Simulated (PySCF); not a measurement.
Run report: Rn²⁺, atomic calculation

- system: Rn²⁺, configuration 1s2 2s2 2p6 3s2 3p6 3d10 4s2 4p6 4d10 4f14 5s2 5p6 5d10 6s2 6p4, multiplicity 3.
- method: unrestricted LDA, jorge-DZP-DKH, non-relativistic, point nucleus (PySCF)

## Input
```python
from pyscf import gto, scf, dft, mp, cc
import basis_set_exchange as bse
mol = gto.M(atom="Rn 0 0 0", charge=2, spin=2, symmetry="D2h",
            basis=gto.basis.parse(bse.get_basis("jorge-DZP-DKH", elements=["Rn"], fmt="nwchem", header=False)))
mf = dft.UKS(mol, xc="LDA,VWN")
mf.irrep_nelec = {'Ag': (12, 12), 'B1g': (3, 3), 'B2g': (3, 3), 'B3g': (3, 3), 'Au': (1, 1), 'B1u': (7, 6), 'B2u': (7, 7), 'B3u': (7, 6)}
mf.kernel()
```

The script is an equivalent of what the driver set up; the driver started from orbitals of its own, so the log can be shorter than this script's would be, and it computed the properties (radii, ⟨L²⟩, response) afterwards. It held the occupations shell by shell, which the script's counts by irreducible representation don't always enforce.

The run was one of a batch that the task file lists, launched with:
```bash
OMP_NUM_THREADS=1 python <driver script> TASK.json OUT
```

## The program's output (extracts)
```
damping factor = 0
level_shift factor = 0
DIIS = <class 'pyscf.scf.diis.CDIIS'>
diis_start_cycle = 1
diis_space = 10
diis_damp = 0
SCF conv_tol = 1e-09
SCF conv_tol_grad = None
number electrons alpha = 43  beta = 41
XC functionals = LDA,VWN
    P. A. M. Dirac.,  Math. Proc. Cambridge Philos. Soc. 26, 376 (1930)
    F. Bloch.,  Z. Phys. 57, 545 (1929)
    S. H. Vosko, L. Wilk, and M. Nusair.,  Can. J. Phys. 58, 1200 (1980)
cycle= 1 E= -21321.1073832241  delta_E= -0.0439  |g|= 0.123  |ddm|= 0.375
cycle= 2 E= -21321.1081001238  delta_E= -0.000717  |g|= 0.0161  |ddm|= 0.102
cycle= 3 E= -21321.1081241923  delta_E= -2.41e-05  |g|= 0.00241  |ddm|= 0.0249
cycle= 4 E= -21321.1081246787  delta_E= -4.86e-07  |g|= 8.47e-05  |ddm|= 0.0032
cycle= 5 E= -21321.108124679  delta_E= -2.98e-10  |g|= 1.78e-06  |ddm|= 1.58e-05
converged SCF energy = -21321.108124679  <S^2> = 2.0000737  2S+1 = 3.0000491
```

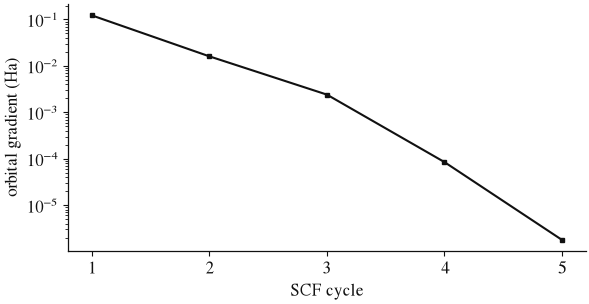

Fig. 1: Convergence: orbital gradient against the SCF cycle. The residual falls at every step. It goes from 0.12 to 1.8×10⁻⁶ in 5 steps.

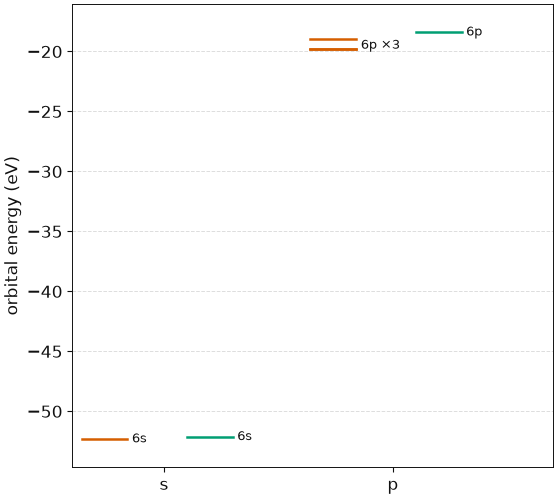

Fig. 2: Orbital energies of the mean field, from the top down to −52.3 eV, by angular momentum, α spin at the left of each column and β at the right; ×n counts the orbitals under one label. Empty levels that the record names by l alone aren't drawn. The highest filled orbital is 6p β at −18.4 eV, the lowest empty one f α at −22.6 eV.

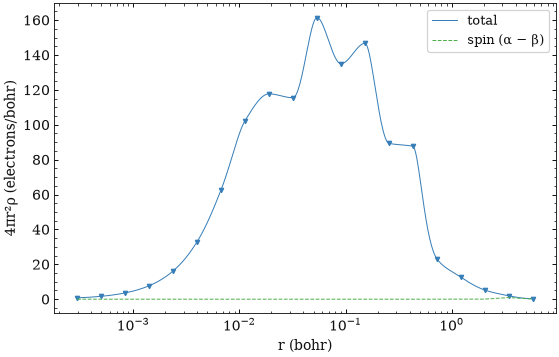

Fig. 3: Spherically averaged radial density 4πr²ρ of the mean field and its spin part; markers are the stored points, which are sparse, and the line is a monotone interpolation between them. The largest stored value is 161 electrons/bohr at r = 0.054 bohr. Root-mean-square radii of the shells: 4s 0.492, 5s 0.959, 5d 1.04, 6s 1.96, 5p 1.96, 6p 3.92 bohr.

## Outcome

```tsv
quantity	value
outcome	converged
total energy	−21321.1081 hartree
kinetic energy	20985.3786 hartree
⟨S²⟩	2.000
⟨L²⟩	2.00
SCF iterations	5
hardware	1 thread of Arm Neoverse N1, 40 GiB of memory available, shared host
wall time	1.6 s
```

## What is odd here

One thing in this input was made odd on purpose: basis contracted for another Hamiltonian. The program ran to the end. Its numbers are those of this setting; this run alone doesn't show how far the oddity moves them. The driver held the occupations shell by shell, and empty f levels lie below the filled 6p. The script shown fixes the counts by irreducible representation only, so by itself it can fall to another configuration. Relativity is left out, which matters for an atom this heavy.
